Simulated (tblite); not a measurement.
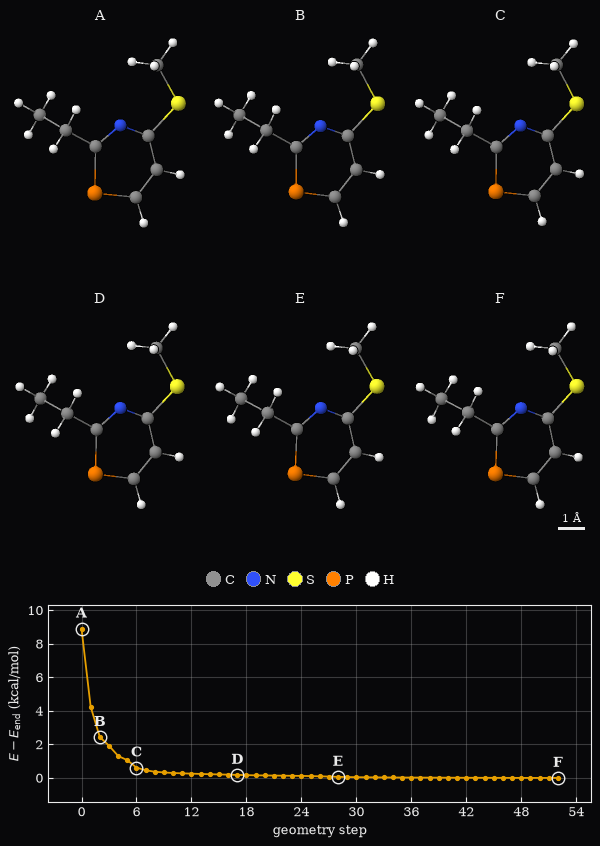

Frames of a relaxation of C₇H₁₀NPS, marked on the history of the run. The picture is a ball-and-stick view, seen at a tilt.

Level of theory: GFN2-xTB geometry optimisation, gas phase in tblite. 

Q: Describe the path.

A: An H atom moves most after the best rigid fit: 0.16 Å. Largest moves by element: H 0.16 Å, C 0.12 Å, P 0.11 Å, S 0.06 Å, N 0.03 Å. Near-neighbour distances that change, for instance: C–P 1.851 → 1.757 Å, C–P 1.834 → 1.743 Å, C–N 1.361 → 1.318 Å, C–S 1.794 → 1.758 Å. Bond angles that change, for instance: H–C–H 107.2° → 110.9°, N–C–P 124.0° → 126.7°, C–C–H 118.0° → 120.7°. The energy falls by 8.90 kcal/mol in 52 geometry steps. From step 0 to 2: the P atom moves most (0.07 Å), energy −6.47 kcal/mol. From step 2 to 6: an H atom moves most (0.07 Å), energy −1.82 kcal/mol. From step 6 to 17: an H atom moves most (0.04 Å), energy −0.44 kcal/mol. From step 17 to 28: an H atom moves most (0.07 Å), energy −0.12 kcal/mol. From step 28 to 52: an H atom moves most (0.05 Å), energy −0.06 kcal/mol.
